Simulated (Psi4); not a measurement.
## CF$_{3}$ (charge +2): single-point calculation

The run: single-point calculation of CF$_{3}$, charge +2, multiplicity 2. Method and program: PBE/6-31G, UKS, dispersion D3(BJ) (Psi4 1.11).

The geometry was optimised with PBE/6-31G.

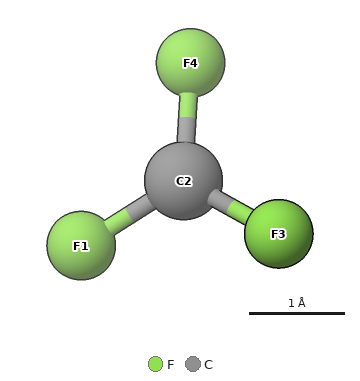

The structure (ball-and-stick view, seen at a tilt; atoms are numbered from 1 in the order of the input). Bond lengths as drawn: C–F 1.30 Å.

### The input (cf3.in)
```
memory 1600 MB

molecule {
  2 2
  F      1.39222738    -0.22809372     2.00353299
  C      0.00007937    -0.00016819     0.00012472
  F     -1.21469706    -1.93939380    -0.87585971
  F     -0.17739237     2.16759334    -1.12775076
  units bohr
}

set {
  reference uks
}

energy("pbe-d3bj2b/6-31G")
```

Machine: 1 thread of Intel Xeon (Sapphire Rapids), 16 GiB of memory available, shared host.

Launched with:
```bash
psi4 cf3.in cf3.out -n 1
```

### What the program printed
```
Psi4 1.11 release

   => Loading Basis Set <=

    Name: 6-31G
    Role: ORBITAL
    Keyword: BASIS

   => PBE-D3(BJ): Empirical Dispersion <=

        s6 =       1.000000
        s8 =       0.787500
        a1 =       0.428900
        a2 =       4.440700

         ---------------------------------------------------------
                                   SCF
                              UKS Reference
                        1 Threads,   1525 MiB Core
         ---------------------------------------------------------

  ==> Geometry <==

    Molecular point group: c1
    Full point group: C1

    Geometry (in Bohr), charge = 2, multiplicity = 2:

       Center              X                  Y                   Z               Mass
    ------------   -----------------  -----------------  -----------------  -----------------
         F            1.392175589887    -0.228093605949     2.003532632820    18.998403162730
         C            0.000027579887    -0.000168075949     0.000124362820    12.000000000000
         F           -1.214748850113    -1.939393685949    -0.875860067180    18.998403162730
         F           -0.177444160113     2.167593454051    -1.127751117180    18.998403162730

  Running in c1 symmetry.

  Rotational constants: A =      0.35198  B =      0.35177  C =      0.17594 [cm^-1]
  Rotational constants: A =  10552.21733  B =  10545.82051  C =   5274.50898 [MHz]
  Nuclear repulsion =  123.377310125661339

  Charge       = 2
  Multiplicity = 2
  Electrons    = 31
  Nalpha       = 16
  Nbeta        = 15

  ==> Algorithm <==

  SCF Algorithm Type is DF.
  DIIS enabled.
  MOM disabled.
  Fractional occupation disabled.
  Guess Type is SAD.
  Energy threshold   = 1.00e-06
  Density threshold  = 1.00e-06
  Integral threshold = 1.00e-12

  ==> Primary Basis <==

  Basis Set: 6-31G
    Blend: 6-31G
    Number of shells: 20
    Number of basis functions: 36
    Number of Cartesian functions: 36
    Spherical Harmonics?: false
    Max angular momentum: 1

  ==> DFT Potential <==

   => LibXC <=

    Version 7.1.2

   => Composite Functional: PBE-D3BJ2B <=

    PBE GGA Exchange-Correlation Functional

    Deriv               =              1
    GGA                 =           TRUE
    Meta                =          FALSE

    Exchange Hybrid     =          FALSE
    MP2 Hybrid          =          FALSE

   => Exchange Functionals <=

    1.0000     XC_GGA_X_PBE

   => Correlation Functionals <=

    1.0000     XC_GGA_C_PBE

   => LibXC Density Thresholds  <==

    XC_GGA_C_PBE:  1.00E-12
    XC_GGA_X_PBE:  1.00E-15

   => Molecular Quadrature <=

    Radial Scheme          =       TREUTLER
    Pruning Scheme         =           NONE
    Nuclear Scheme         =       TREUTLER

    Blocking Scheme        =         OCTREE
    BS radius alpha        =              1
    Pruning alpha          =              1
    Radial Points          =             75
    Spherical Points       =            302
    Total Points           =          86336
    Total Blocks           =            697
    Max Points             =            256
    Max Functions          =             35
    Weights Tolerance      =       1.00E-15

   => Loading Basis Set <=

    Name: (6-31G AUX)
    Role: JKFIT
    Keyword: DF_BASIS_SCF

  ==> Integral Setup <==

  DFHelper Memory: AOs need 0.004 GiB; user supplied 1.038 GiB.
  SCF_SUBTYPE=INCORE selected. In-core MEM_DF algorithm will be used.
  Using in-core AOs.

  ==> MemDFJK: Density-Fitted J/K Matrices <==

    J tasked:                   Yes
    K tasked:                    No
    wK tasked:                   No
    Memory [MiB]:              1062
    Algorithm:                 Core
    Schwarz Cutoff:           1E-12
    Mask sparsity (%):       0.4630
    Fitting Condition:        1E-10

   => Auxiliary Basis Set <=

  Basis Set: (6-31G AUX)
    Blend: CC-PVDZ-JKFIT
    Number of shells: 96
    Number of basis functions: 324
    Number of Cartesian functions: 324
    Spherical Harmonics?: false
    Max angular momentum: 3

  Cached 100.0% of DFT collocation blocks in 0.080 [GiB].

  Minimum eigenvalue in the overlap matrix is 3.9677840513E-02.
  Reciprocal condition number of the overlap matrix is 1.1703462140E-02.
    Using symmetric orthogonalization.

  ==> Pre-Iterations <==

  SCF Guess: Superposition of Atomic Densities via on-the-fly atomic UHF (no occupation information).

   -------------------------
    Irrep   Nso     Nmo
   -------------------------
     A         36      36
   -------------------------
    Total      36      36
   -------------------------

  ==> Iterations <==

                           Total Energy        Delta E     RMS |[F,P]|

   @DF-UKS iter SAD:  -337.18197818958009   -3.37182e+02   0.00000e+00
   @DF-UKS iter   1:  -335.83250438730948    1.34947e+00   1.01771e-02 DIIS/ADIIS
   @DF-UKS iter   2:  -335.77640502133806    5.60994e-02   1.50196e-02 DIIS/ADIIS
   @DF-UKS iter   3:  -335.89211610838390   -1.15711e-01   6.07681e-03 DIIS/ADIIS
   @DF-UKS iter   4:  -335.90623804671782   -1.41219e-02   1.18860e-03 DIIS/ADIIS
   @DF-UKS iter   5:  -335.90172737614159    4.51067e-03   3.11177e-03 DIIS/ADIIS
   @DF-UKS iter   6:  -335.90693044639539   -5.20307e-03   2.33750e-04 DIIS/ADIIS
   @DF-UKS iter   7:  -335.90693724634957   -6.79995e-06   2.05146e-04 DIIS/ADIIS
   @DF-UKS iter   8:  -335.90696036490141   -2.31186e-05   1.07875e-05 DIIS
   @DF-UKS iter   9:  -335.90696044622871   -8.13273e-08   2.27058e-06 DIIS
   @DF-UKS iter  10:  -335.90696044910322   -2.87451e-09   9.38222e-07 DIIS
  Energy and wave function converged.

  ==> Post-Iterations <==

   Electrons on quadrature grid:
      Nalpha   =   15.9999997555 ; deviation = -2.445e-07
      Nbeta    =   15.0000002136 ; deviation = 2.136e-07
      Ntotal   =   30.9999999690 ; deviation = -3.097e-08

   @Spin Contamination Metric:   2.067759158E-03
   @S^2 Expected:                7.500000000E-01
   @S^2 Observed:                7.520677592E-01
   @S   Expected:                5.000000000E-01
   @S   Observed:                5.000000000E-01

    Orbital Energies [Eh]
    ---------------------

    Alpha Occupied:

       1A    -25.131814     2A    -25.131798     3A    -25.131764
       4A    -10.941373     5A     -2.009331     6A     -1.936327
       7A     -1.936326     8A     -1.348287     9A     -1.281555
      10A     -1.281534    11A     -1.231781    12A     -1.154133
      13A     -1.154086    14A     -1.126227    15A     -1.121276
      16A     -1.121263

    Alpha Virtual:

      17A     -0.837969    18A     -0.713235    19A     -0.534556
      20A     -0.534431    21A     -0.165620    22A     -0.165615
      23A     -0.159540    24A     -0.147944    25A      0.438650
      26A      0.438717    27A      0.465885    28A      0.466027
      29A      0.535233    30A      0.598661    31A      0.690673
      32A      0.690801    33A      0.698184    34A      1.203174
      35A      1.432575    36A      1.432713

    Beta Occupied:

       1A    -25.121677     2A    -25.121663     3A    -25.121630
       4A    -10.942574     5A     -1.992762     6A     -1.916013
       7A     -1.916007     8A     -1.337740     9A     -1.266605
      10A     -1.266591    11A     -1.226278    12A     -1.115164
      13A     -1.115114    14A     -1.109761    15A     -1.109749

    Beta Virtual:

      16A     -1.077047    17A     -0.836263    18A     -0.706839
      19A     -0.526322    20A     -0.526195    21A     -0.161261
      22A     -0.161258    23A     -0.160528    24A     -0.147466
      25A      0.445273    26A      0.445341    27A      0.484310
      28A      0.484432    29A      0.541749    30A      0.628337
      31A      0.704149    32A      0.705452    33A      0.705597
      34A      1.216594    35A      1.447681    36A      1.447818

    Final Occupation by Irrep:
              A
    DOCC [    15 ]
    SOCC [     1 ]
    NA   [    16 ]
    NB   [    15 ]

  @DF-UKS Final Energy:  -335.90696044910322

   => Energetics <=

    Nuclear Repulsion Energy =            123.3773101256613387
    One-Electron Energy =                -688.5552053208689358
    Two-Electron Energy =                 264.6997784005143330
    DFT Exchange-Correlation Energy =     -35.4276459867001492
    Empirical Dispersion Energy =          -0.0011976677097880
    VV10 Nonlocal Energy =                  0.0000000000000000
    Total Energy =                       -335.9069604491032237

  UHF NO Occupations:
  HONO-2 :   14  A 1.9996463
  HONO-1 :   15  A 1.9996463
  HONO-0 :   16  A 1.0000000
  LUNO+0 :   17  A 0.0003537
  LUNO+1 :   18  A 0.0003537
  LUNO+2 :   19  A 0.0002175
  LUNO+3 :   20  A 0.0000454

Computation Completed

Properties will be evaluated at   0.000000,   0.000000,   0.000000 [a0]

Properties computed using the SCF density matrix

 Multipole Moments:

 ------------------------------------------------------------------------------------
     Multipole            Electronic (a.u.)      Nuclear  (a.u.)        Total (a.u.)
 ------------------------------------------------------------------------------------

 L = 1.  Multiply by 2.5417464519 to convert [e a0] to [Debye]
 Dipole X            :          0.0000003            0.0000087            0.0000090
 Dipole Y            :         -0.0001397           -0.0000530           -0.0001927
 Dipole Z            :          0.0000671            0.0000392            0.0001063
 Magnitude           :                                                    0.0002203

 ------------------------------------------------------------------------------------

	total time  =          3 seconds =       0.05 minutes

    Psi4 run time: 0:00:03.50
```

### Key numbers

| quantity | value |
| --- | --- |
| outcome | converged |
| total energy | −335.906960 hartree |
| dispersion energy | −0.001198 hartree |
| basis functions | 36 |
| ⟨S²⟩ | 0.752 |
| wall time | 4.5 s |
| peak memory | 0.29 GiB |
